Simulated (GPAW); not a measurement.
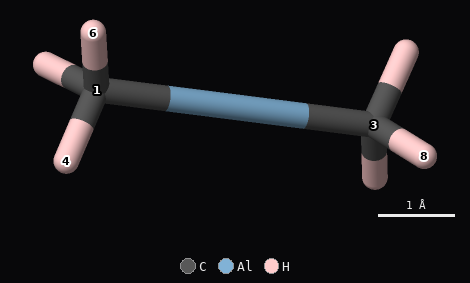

The structure as given in the input (stick view, seen at a tilt; atoms are numbered from 1 in the order of the input). Sticks mark near contacts. Bond lengths as drawn: Al–C 1.96 Å and C–H 1.10 Å.

C2H6Al (charge +1): property calculation

- system: C2H6Al, charge +1, SMILES [CH3][Al+][CH3]
- method: revPBE/real-space grid, RKS, scalar-relativistic datasets (GPAW 26.7.0)

The geometry comes from this level: GFN2-xTB.

Input file (calc.py)
```python
from ase.io import read
from gpaw import GPAW

# Structure
system = read('mol.xyz')
system.center(vacuum=4.5)

# Ground state
dft = GPAW(mode='fd', h=0.18, xc='revPBE', charge=1, maxiter=100, symmetry='off', txt='-')
system.calc = dft

energy = system.get_potential_energy()
print(f'Energy: {energy:.5f} eV')
forces = system.get_forces()
print('Forces (eV/Ang)')
for symbol, f in zip(system.symbols, forces):
    print(f'{symbol:2} {f[0]:9.4f} {f[1]:9.4f} {f[2]:9.4f}')
homo, lumo = dft.get_homo_lumo()
print(f'HOMO                    {homo:.3f} eV')
print(f'LUMO = {lumo:.3f} eV')
print(f'Gap                     {lumo - homo:.3f} eV')
```

File mol.xyz
```
9

C     -0.941550     1.347850    -1.068930
Al    -0.004230     0.001760     0.006320
C      0.939420    -1.347420     1.071890
H     -1.889880     0.953690    -1.469360
H     -0.326200     1.667250    -1.925790
H     -1.178490     2.246590    -0.476510
H      1.248000    -2.200620     0.446120
H      0.304980    -1.741360     1.882450
H      1.847950    -0.927740     1.533820
```

Launch command:
```bash
python calc.py
```

Log
```
__  _  _
 | _ |_)|_||  |
 |__||  | ||/\| - 26.7.0

units:  Angstrom and eV
cores:  1
OpenMP: False

Versions:
  Python: 3.12.14
  ASE:    3.29.0
  Numpy:  2.5.5
  Scipy:  1.18.1
  Libxc:  7.0.0

Input parameters:
  mode=FD(),
  charge=1,
  h=0.18,
  maxiter=100,
  symmetry=Symmetry(point_group=False, time_reversal=False),
  xc=XC(name='revPBE')

Diagonalizing LCAO Hamiltonian
Converting LCAO to fd mode
         .------------------------------.
        /|                              |
       / |                              |
      /  |                              |
     /   |                              |
    /    |                              |
   /     |                              |
  /      |                              |
 *       |                              |
 |       |                              |
 |       |                              |
 |       |         HH C H               |
 |       |           Al                 |
 |       |       H C HH                 |
 |       |                              |
 |       |                              |
 |       .------------------------------.
 |      /                              /
 |     /                              /
 |    /                              /
 |   /                              /
 |  /                              /
 | /                              /
 |/                              /
 *------------------------------*

Atoms  # Å, Bohr magnetons
|   | symbol |        x |        y |        z |    initial magnetic moments |
|---|--------|----------|----------|----------|-----------------------------|
| 0 |      C | 5.448330 | 8.048470 | 5.356860 | ( 0.0000,  0.0000,  0.0000) |
| 1 |     Al | 6.385650 | 6.702380 | 6.432110 | ( 0.0000,  0.0000,  0.0000) |
| 2 |      C | 7.329300 | 5.353200 | 7.497680 | ( 0.0000,  0.0000,  0.0000) |
| 3 |      H | 4.500000 | 7.654310 | 4.956430 | ( 0.0000,  0.0000,  0.0000) |
| 4 |      H | 6.063680 | 8.367870 | 4.500000 | ( 0.0000,  0.0000,  0.0000) |
| 5 |      H | 5.211390 | 8.947210 | 5.949280 | ( 0.0000,  0.0000,  0.0000) |
| 6 |      H | 7.637880 | 4.500000 | 6.871910 | ( 0.0000,  0.0000,  0.0000) |
| 7 |      H | 6.694860 | 4.959260 | 8.308240 | ( 0.0000,  0.0000,  0.0000) |
| 8 |      H | 8.237830 | 5.772880 | 7.959610 | ( 0.0000,  0.0000,  0.0000) |

Unit cell  # Å
| periodic |         x |         y |         z |   lengths |    angles |
|----------|-----------|-----------|-----------|-----------|-----------|
|       no | 12.737830 |  0.000000 |  0.000000 | 12.737830 | 90.000000 |
|       no |  0.000000 | 13.447210 |  0.000000 | 13.447210 | 90.000000 |
|       no |  0.000000 |  0.000000 | 12.808240 | 12.808240 | 90.000000 |

Number of symmetries: 1
Symmetry operations  # r_c * U_cc + t_c -> r_c
|   | kind |            matrix            |
|---|------|------------------------------|
| 0 |  E   |  1, 0, 0,  0, 1, 0,  0, 0, 1 |

BZ-sampling:
  Number of BZ points: 1
  Number of IBZ points: 1

  Monkhorst-Pack size: [1, 1, 1]
  Monkhorst-Pack shift: [0, 0, 0]

K-points  # in reciprocal-cell coordinates
|   |                                coordinates |     weight |
|---|--------------------------------------------|------------|
| 0 | (  0.00000000,   0.00000000,   0.00000000) | 1.00000000 |

Uniform wave function grid shape: (np.int64(71), np.int64(75), np.int64(71))
Spin-components: 1 (collinear spins)
Bands:           14
Projectors:      33
Spin-degeneracy: 2
Datatype:        float64

  Storage: CPU
  Wave functions: 42_344_400 bytes (42_344_400 per core)

Parallelization:
  kpt:    1
  domain: 1
  band:   1

Density:
  Valence electrons: 17.0
  Components: 1
  Grid points: [72 76 72]
  Charge: 1.0  # |e|

Potential:
  Grid points: [72 76 72]

species:
  C:
    name:    Carbon
    Z:       6.0
    valence: 4
    core:    2
    charge:  0.0  # [|e|]
    file:    C.revPBE.gz
    compensation charges:
      type: gauss
      rc: 0.20  # [Å]
      lmax: 2
    cutoffs:
      filter: 1.14  # [Å]
      core: 1.14  # [Å]
    projectors
    | kind |    occ | energy [eV] | rcut [Å] |
    |------|--------|-------------|----------|
    |   2s |  2.000 |     -13.783 |    0.635 |
    |   2p |  2.000 |      -5.237 |    0.635 |
    |    s |        |      13.429 |    0.635 |
    |    p |        |      21.974 |    0.635 |
    |    d |        |       0.000 |    0.635 |

    Using partial waves for C as LCAO basis

  Al:
    name:    Aluminium
    Z:       13.0
    valence: 3
    core:    10
    charge:  0.0  # [|e|]
    file:    Al.revPBE.gz
    compensation charges:
      type: gauss
      rc: 0.34  # [Å]
      lmax: 2
    cutoffs:
      filter: 1.91  # [Å]
      core: 2.36  # [Å]
    projectors
    | kind |    occ | energy [eV] | rcut [Å] |
    |------|--------|-------------|----------|
    |   3s |  2.000 |      -7.723 |    1.085 |
    |   3p |  1.000 |      -2.699 |    1.085 |
    |    s |        |      19.489 |    1.085 |
    |    p |        |      24.513 |    1.085 |
    |    d |        |       0.000 |    1.085 |

    Using partial waves for Al as LCAO basis

  H:
    name:    Hydrogen
    Z:       1.0
    valence: 1
    core:    0
    charge:  0.0  # [|e|]
    file:    H.revPBE.gz
    compensation charges:
      type: gauss
      rc: 0.15  # [Å]
      lmax: 2
    cutoffs:
      filter: 0.85  # [Å]
      core: 0.53  # [Å]
    projectors
    | kind |    occ | energy [eV] | rcut [Å] |
    |------|--------|-------------|----------|
    |   1s |  1.000 |      -6.547 |    0.476 |
    |    s |        |      20.664 |    0.476 |
    |    p |        |       0.000 |    0.476 |

    Using partial waves for H as LCAO basis

Reference energy: -8739.530782  # eV

eigensolver:
  PPCG
  Converge bands: occupied
  niter=2

density mixing:
  MSR1-Mixer
  Pratt-step length: 0.05
  Maximum mixing coefficient: 0.75
  Old densities: 10
  SVD Regularization: 0.005
  Good broyden scale: 1.0
  Trust region scale: 1.0
  Backstep threshold: 4.0
  History deletion threshold: 6.0
  Fourier metric: weight=20.0, sigma=0.015

occupation numbers:
  # Zero width

FastPoissonSolver using
    Stencil: 6*3+1=19 point O(h^6) finite-difference Laplacian
    FFT axes: []
    FST axes: [np.int64(0), np.int64(2), np.int64(1)]

xc functional:
  name: revPBE with 2 nearest neighbor stencil
interpolation: tri-quintic # 5. degree polynomial

Initialization done in: 18.486 s

convergence criteria:
- Maximum [total energy] change in last 3 cyles: 0.0005 eV / valence electron
- Maximum integral of absolute [dens]ity change: 0.0001 electrons / valence electron
- Maximum integral of absolute [eigenst]ate change: 4e-08 eV^2 / valence electron
maximum number of iterations: 100

SCF iterations
|iter     |     time |      energy | eigst |  dens |
|---------|----------|-------------|-------|-------|
|iter:   1| 00:00:22 |  -46.777825 | +1.28 |       |
|iter:   2| 00:00:30 |  -44.285873 | +0.18 | -0.37 |
|iter:   3| 00:00:40 |  -34.743135 | +1.04 | -0.41 |
|iter:   4| 00:00:49 |  -34.673536 | +0.09 | -1.10 |
|iter:   5| 00:00:57 |  -34.645004 | -0.87 | -1.40 |
|iter:   6| 00:01:04 |  -34.642503 | -1.87 | -2.07 |
|iter:   7| 00:01:12 |  -34.642754c| -2.66 | -2.66 |
|iter:   8| 00:01:19 |  -34.642733c| -3.53 | -3.03 |
|iter:   9| 00:01:26 |  -34.642735c| -4.34 | -3.62 |
|iter:  10| 00:01:33 |  -34.642735c| -5.15 | -3.97 |
|iter:  11| 00:01:40 |  -34.642735c| -5.72 | -4.33c|
|iter:  12| 00:01:48 |  -34.642735c| -6.22 | -4.48c|
|iter:  13| 00:01:57 |  -34.642735c| -7.28 | -5.46c|
|iter:  14| 00:02:02 |  -34.642735c| -7.74c| -5.79c|

Converged in 14 steps
SCF loop duration: 104.295 s (7.450 s/step)
Energy contributions relative to reference atoms: (reference = -8739.530782)

Energy contributions:
  Kinetic:          31.414226
  Coulomb:         -35.961325
  Zero:              0.137813
  External:          0.000000
  Xc:              -30.233448
  Entropy:           0.000000
  Spinorbit:         0.000000
  ----------------------------
  Free energy:     -34.642735
  Extrapolated:    -34.642735

dipole moment: (6.388070, 6.701232, 6.430389)  # |e|*Ang

Fermi level: -10.035
Eigenvalues  # (at kpt = [0.000, 0.000, 0.000])
| band index |      eig [eV] | occ [0-2] |
|------------|---------------|-----------|
|          0 |       -22.305 |     2.000 |
|          1 |       -22.125 |     2.000 |
|          2 |       -14.974 |     2.000 |
|          3 |       -14.973 |     2.000 |
|          4 |       -14.871 |     2.000 |
|          5 |       -14.870 |     2.000 |
|          6 |       -14.854 |     2.000 |
|          7 |       -12.783 |     2.000 |
|          8 |        -7.287 |     0.000 |
|          9 |        -7.285 |     0.000 |
|         10 |        -7.269 |     0.000 |
|         11 |        -3.799 |     0.000 |
|         12 |        -3.617 |     0.000 |
|         13 |        -3.328 |     0.000 |

Gap: 5.495 eV
Transition (v -> c):
  (s=0, k=0, n=7, [0.00, 0.00, 0.00]) -> (s=0, k=0, n=8, [0.00, 0.00, 0.00])
No difference between direct/indirect transitions
vacuum-level: 0.000  # V
Energy: -34.64273 eV

Forces  # eV/Ang
|        x |        y |        z |
|----------|----------|----------|
|  0.03849 | -0.05576 |  0.03115 |  # C    0
| -0.01121 |  0.00361 |  0.00516 |  # Al   1
| -0.02447 |  0.06885 | -0.04818 |  # C    2
|  0.05232 | -0.12767 |  0.07148 |  # H    3
|  0.09599 | -0.09208 |  0.05252 |  # H    4
|  0.07192 | -0.08141 |  0.11500 |  # H    5
| -0.05693 |  0.07506 | -0.10140 |  # H    6
| -0.10771 |  0.10016 | -0.05922 |  # H    7
| -0.05052 |  0.12682 | -0.07059 |  # H    8

Force computation time: 0.291  # s
Forces (eV/Ang)
C     0.0385   -0.0558    0.0311
Al   -0.0112    0.0036    0.0052
C    -0.0245    0.0688   -0.0482
H     0.0523   -0.1277    0.0715
H     0.0960   -0.0921    0.0525
H     0.0719   -0.0814    0.1150
H    -0.0569    0.0751   -0.1014
H    -0.1077    0.1002   -0.0592
H    -0.0505    0.1268   -0.0706
HOMO                    -12.783 eV
LUMO = -7.287 eV
Gap                     5.495 eV
```

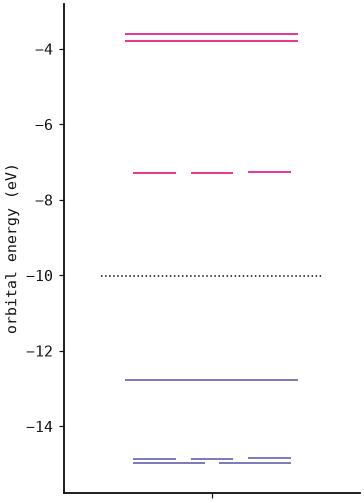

Orbital energies near the frontier; the dotted line parts filled from empty levels, and levels within 0.02 eV of each other stand side by side. Highest filled −12.78 eV, lowest empty −7.29 eV, 5.49 eV apart.

Results in brief

| quantity | value |
| --- | --- |
| outcome | converged |
| energy relative to the program's reference atoms | −34.6427 eV |
| largest force | 0.159 eV/Å |
| HOMO | −12.78 eV |
| LUMO | −7.29 eV |
| hardware | 1 thread of AMD EPYC (Zen 3), 189 GiB of memory available, shared host |
| wall time | 2.1 min |
| peak memory | 1 GiB |
